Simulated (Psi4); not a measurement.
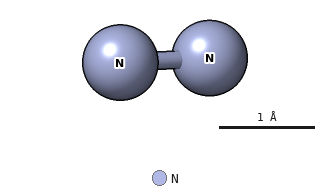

Figure 1. The structure (ball-and-stick view, seen at a tilt). Bond lengths as drawn: N–N 1.09 Å.

Run report: N2, property calculation

The run: property calculation of N2. Method and program: wB97X-D/cc-pVTZ, RKS (Psi4 1.11).

The geometry comes from this level: PBE0-D4/def2-TZVP.

What the program printed
```
=> Loading Basis Set <=

    Name: CC-PVTZ
    Role: ORBITAL
    Keyword: BASIS

   => WB97X-D: Empirical Dispersion <=

    Chai and Head-Gordon Dispersion Correction

        s6 =       1.000000

         ---------------------------------------------------------
                                   SCF
                              RKS Reference
                        1 Threads,   1525 MiB Core
         ---------------------------------------------------------

  ==> Geometry <==

    Molecular point group: c1
    Full point group: D_inf_h

    Geometry (in Bohr), charge = 0, multiplicity = 1:

       Center              X                  Y                   Z               Mass
    ------------   -----------------  -----------------  -----------------  -----------------
         N            1.029483490054    -0.000000000000     0.000000000000    14.003074004430
         N           -1.029483490054     0.000000000000    -0.000000000000    14.003074004430

  Running in c1 symmetry.

  Rotational constants: A = ************  B =      2.02816  C =      2.02816 [cm^-1]
  Rotational constants: A = ************  B =  60802.68835  C =  60802.68835 [MHz]
  Nuclear repulsion =   23.798341825492368

  Charge       = 0
  Multiplicity = 1
  Electrons    = 14
  Nalpha       = 7
  Nbeta        = 7

  ==> Algorithm <==

  SCF Algorithm Type is PK.
  DIIS enabled.
  MOM disabled.
  Fractional occupation disabled.
  Guess Type is SAD.
  Energy threshold   = 1.00e-06
  Density threshold  = 1.00e-06
  Integral threshold = 1.00e-12

  ==> Primary Basis <==

  Basis Set: CC-PVTZ
    Blend: CC-PVTZ
    Number of shells: 20
    Number of basis functions: 60
    Number of Cartesian functions: 70
    Spherical Harmonics?: true
    Max angular momentum: 3

  ==> DFT Potential <==

   => LibXC <=

    Version 7.1.2

   => Composite Functional: WB97X-D <=

    wB97X-D Hyb-GGA Exchange-Correlation Functional

    Deriv               =              1
    GGA                 =           TRUE
    Meta                =          FALSE

    Exchange Hybrid     =           TRUE
    MP2 Hybrid          =          FALSE

   => Exchange-Correlation Functionals <=

    1.0000   wB97X-D range-separated functional

   => Exact (HF) Exchange <=

    0.7780            HF,LR [omega = 0.2000]
    0.2220               HF

   => LibXC Density Thresholds  <==

    XC_HYB_GGA_XC_WB97X_D:  1.00E-14

   => Molecular Quadrature <=

    Radial Scheme          =       TREUTLER
    Pruning Scheme         =           NONE
    Nuclear Scheme         =       TREUTLER

    Blocking Scheme        =         OCTREE
    BS radius alpha        =              1
    Pruning alpha          =              1
    Radial Points          =             99
    Spherical Points       =            590
    Total Points           =         109712
    Total Blocks           =            910
    Max Points             =            254
    Max Functions          =             60
    Weights Tolerance      =       1.00E-15

  ==> Integral Setup <==

  Using in-core PK algorithm.
   Calculation information:
      Number of atoms:                   2
      Number of AO shells:              20
      Number of primitives:             52
      Number of atomic orbitals:        70
      Number of basis functions:        60

      Integral cutoff                 1.00e-12
      Number of threads:                 1

  Performing in-core PK
  Using 5026095 doubles for integral storage.
  We computed 22155 shell quartets total.
  Whereas there are 22155 unique shell quartets.

  Computing range-separated integrals for PK
  We computed 22155 wK shell quartets total.
  Whereas there are 22155 wK unique shell quartets.

  ==> DiskJK: Disk-Based J/K Matrices <==

    J tasked:                  Yes
    K tasked:                  Yes
    wK tasked:                 Yes
    Omega:               2.000E-01
    Memory [MiB]:              959
    Schwarz Cutoff:          1E-12

  Cached 100.0% of DFT collocation blocks in 0.180 [GiB].

  Minimum eigenvalue in the overlap matrix is 1.1157043059E-03.
  Reciprocal condition number of the overlap matrix is 2.7342285154E-04.
    Using symmetric orthogonalization.

  ==> Pre-Iterations <==

  SCF Guess: Superposition of Atomic Densities via on-the-fly atomic UHF (no occupation information).

   -------------------------
    Irrep   Nso     Nmo
   -------------------------
     A         60      60
   -------------------------
    Total      60      60
   -------------------------

  ==> Iterations <==

                        Total Energy        Delta E     RMS |[F,P]|

   @RKS iter SAD:  -108.85478203684988   -1.08855e+02   0.00000e+00
   @RKS iter   1:  -109.50813927271800   -6.53357e-01   4.04517e-03 DIIS/ADIIS
   @RKS iter   2:  -109.52463659632321   -1.64973e-02   1.68068e-03 DIIS/ADIIS
   @RKS iter   3:  -109.52795663525765   -3.32004e-03   1.20820e-04 DIIS/ADIIS
   @RKS iter   4:  -109.52797253741215   -1.59022e-05   1.60461e-05 DIIS
   @RKS iter   5:  -109.52797295599045   -4.18578e-07   1.91113e-06 DIIS
   @RKS iter   6:  -109.52797296447038   -8.47993e-09   1.29753e-07 DIIS
  Energy and wave function converged.

  ==> Post-Iterations <==

   Electrons on quadrature grid:
      Ntotal   =   14.0000000235 ; deviation = 2.347e-08

    Orbital Energies [Eh]
    ---------------------

    Doubly Occupied:

       1A    -14.535294     2A    -14.533321     3A     -1.230510
       4A     -0.643949     5A     -0.555546     6A     -0.555546
       7A     -0.519783

    Virtual:

       8A      0.061550     9A      0.061550    10A      0.389686
      11A      0.484446    12A      0.484446    13A      0.504849
      14A      0.576511    15A      0.633768    16A      0.633768
      17A      0.791249    18A      0.915989    19A      0.915989
      20A      0.967202    21A      1.186376    22A      1.186376
      23A      1.354943    24A      1.354943    25A      1.772692
      26A      1.772692    27A      1.773777    28A      2.026975
      29A      2.855192    30A      2.855192    31A      3.012271
      32A      3.200219    33A      3.200219    34A      3.469636
      35A      3.551846    36A      3.551846    37A      3.685094
      38A      3.685094    39A      3.697091    40A      3.697091
      41A      4.066469    42A      4.174111    43A      4.174111
      44A      4.439679    45A      4.439681    46A      4.558079
      47A      4.558079    48A      4.572895    49A      4.572897
      50A      4.734992    51A      5.020658    52A      5.020658
      53A      5.097816    54A      5.097816    55A      5.202655
      56A      5.809727    57A      6.543412    58A      6.543412
      59A      6.629715    60A     16.332092

    Final Occupation by Irrep:
              A
    DOCC [     7 ]
    NA   [     7 ]
    NB   [     7 ]

  @RKS Final Energy:  -109.52797296447038

   => Energetics <=

    Nuclear Repulsion Energy =             23.7983418254923684
    One-Electron Energy =                -194.9649524945120334
    Two-Electron Energy =                  71.2107361864129302
    DFT Exchange-Correlation Energy =      -9.5720979046627033
    Empirical Dispersion Energy =          -0.0000005772009490
    VV10 Nonlocal Energy =                  0.0000000000000000
    Total Energy =                       -109.5279729644703792

Computation Completed

Properties will be evaluated at   0.000000,   0.000000,   0.000000 [a0]

Properties computed using the SCF density matrix

 Multipole Moments:

 ------------------------------------------------------------------------------------
     Multipole            Electronic (a.u.)      Nuclear  (a.u.)        Total (a.u.)
 ------------------------------------------------------------------------------------

 L = 1.  Multiply by 2.5417464519 to convert [e a0] to [Debye]
 Dipole X            :          0.0000000            0.0000000            0.0000000
 Dipole Y            :          0.0000000            0.0000000            0.0000000
 Dipole Z            :          0.0000000            0.0000000            0.0000000
 Magnitude           :                                                    0.0000000

 ------------------------------------------------------------------------------------

	total time  =          2 seconds =       0.03 minutes

Properties will be evaluated at   0.000000,   0.000000,   0.000000 [a0]
OEProp: No title given, name of density matrix used for the following properties is 'SCF density'

 Multipole Moments:

 ------------------------------------------------------------------------------------
     Multipole            Electronic (a.u.)      Nuclear  (a.u.)        Total (a.u.)
 ------------------------------------------------------------------------------------

 L = 1.  Multiply by 2.5417464519 to convert [e a0] to [Debye]
 Dipole X            :          0.0000000            0.0000000            0.0000000
 Dipole Y            :          0.0000000            0.0000000            0.0000000
 Dipole Z            :          0.0000000            0.0000000            0.0000000
 Magnitude           :                                                    0.0000000

 L = 2.  Multiply by 1.3450342976 to convert [e a0^2] to [Debye ang]
 Quadrupole XX       :        -23.4812220           14.8377076           -8.6435144
 Quadrupole XY       :         -0.0000000           -0.0000000           -0.0000000
 Quadrupole XZ       :         -0.0000000            0.0000000           -0.0000000
 Quadrupole YY       :         -7.4838077            0.0000000           -7.4838077
 Quadrupole YZ       :          0.0000000           -0.0000000            0.0000000
 Quadrupole ZZ       :         -7.4838077            0.0000000           -7.4838077
 Traceless XX        :        -10.6649428            9.8918051           -0.7731378
 Traceless YY        :          5.3324714           -4.9459025            0.3865689
 Traceless ZZ        :          5.3324714           -4.9459025            0.3865689

 ------------------------------------------------------------------------------------
  Mulliken Charges: (a.u.)
   Center  Symbol    Alpha    Beta     Spin     Total
       1     N     3.50000  3.50000  0.00000 -0.00000
       2     N     3.50000  3.50000  0.00000  0.00000

   Total alpha =  7.00000, Total beta =  7.00000, Total charge = -0.00000

  Lowdin Charges: (a.u.)
   Center  Symbol    Alpha    Beta     Spin     Total
       1     N     3.50000  3.50000  0.00000  0.00000
       2     N     3.50000  3.50000  0.00000 -0.00000

  Total alpha =  7.00000, Total beta =  7.00000, Total charge = -0.00000
```

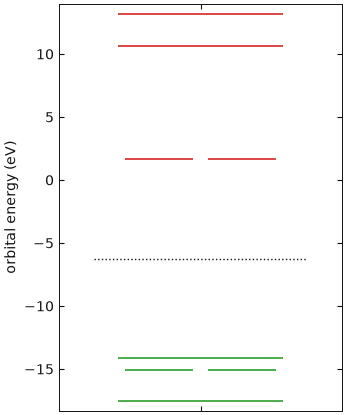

Figure 2. Orbital energies near the frontier; the dotted line parts filled from empty levels, and levels within 0.02 eV of each other stand side by side. Highest filled −14.14 eV, lowest empty 1.67 eV, 15.81 eV apart.

This output came from the following input.

Input file (run.py)
```python
import psi4

psi4.set_memory('1600 MB')
psi4.set_num_threads(1)
psi4.core.set_output_file('run.log', False)

geom = psi4.geometry("""
N      0.87966751    -0.28402584     0.45315632
N     -0.87966751     0.28402584    -0.45315632
units au
symmetry c1
""")

options = {'puream': True, 'scf_type': 'pk', 'dft_radial_points': 99, 'dft_spherical_points': 590}
psi4.set_options(options)

energy_value, wavefunction = psi4.energy("wb97x-d/cc-pVTZ", return_wfn=True)
psi4.oeprop(wavefunction, "DIPOLE", "QUADRUPOLE", "MULLIKEN_CHARGES", "LOWDIN_CHARGES")
print('E =', round(energy_value, 9))
```

Launched with:
```bash
python run.py
```

Key numbers

```csv
quantity,value
outcome,converged
total energy,−109.527973 hartree
dispersion energy,−0.000001 hartree
basis functions,60
HOMO,−14.14 eV
LUMO,1.67 eV
dipole moment,0.00 D
hardware,"1 thread of Intel Xeon (Granite Rapids), 16 GiB of memory available, shared host"
wall time,2.7 s
peak memory,0.45 GiB
```
